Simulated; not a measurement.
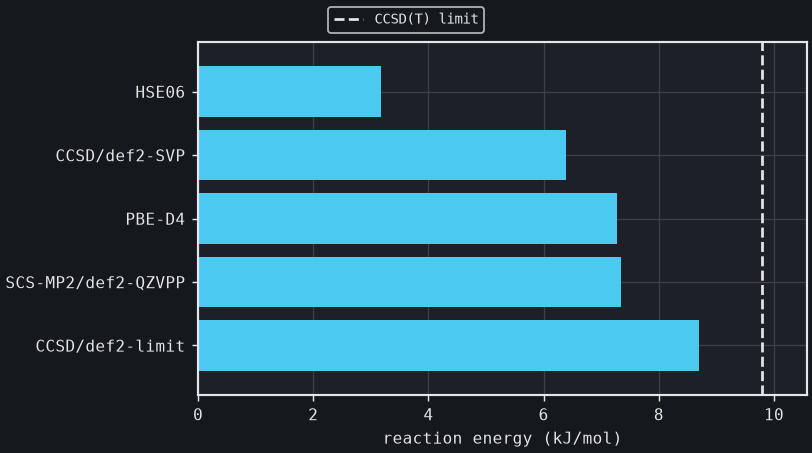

Electronic reaction energy of C₂H₉BN₂ (CN(C)BN) + HCl (Cl) → BNH₃Cl (NBCl) + C₂H₇N (CNC) (SMILES in brackets) at several levels (functionals in def2-TZVPP unless a basis is named), isolated molecules at PBE0-D4 triple-zeta geometries, minima by their frequencies, no zero-point or thermal terms. The line is frozen-core CCSD(T) at the basis limit (MP2 extrapolated from triple and quadruple zeta, plus CCSD(T) less MP2 in a smaller set). No dispersion term is added to HSE06. The distance of CCSD/def2-SVP and SCS-MP2/def2-QZVPP to the limit includes basis error.

Question: Which level comes closest to the line (CCSD(T) limit), and which misses most?

Answer: Closest CCSD/def2-limit (8.7 kJ/mol), against 9.8 kJ/mol; farthest HSE06 (3.2 kJ/mol).

Question: Give the values.

Answer:
| level | kJ/mol | less CCSD(T) limit |
| --- | --- | --- |
| HSE06 | 3.2 | −6.6 |
| CCSD/def2-SVP | 6.4 | −3.4 |
| PBE-D4 | 7.3 | −2.5 |
| SCS-MP2/def2-QZVPP | 7.3 | −2.4 |
| CCSD/def2-limit | 8.7 | −1.1 |
| CCSD(T) limit | 9.8 | 0.0 |

Caveats: one conformer of each flexible molecule.
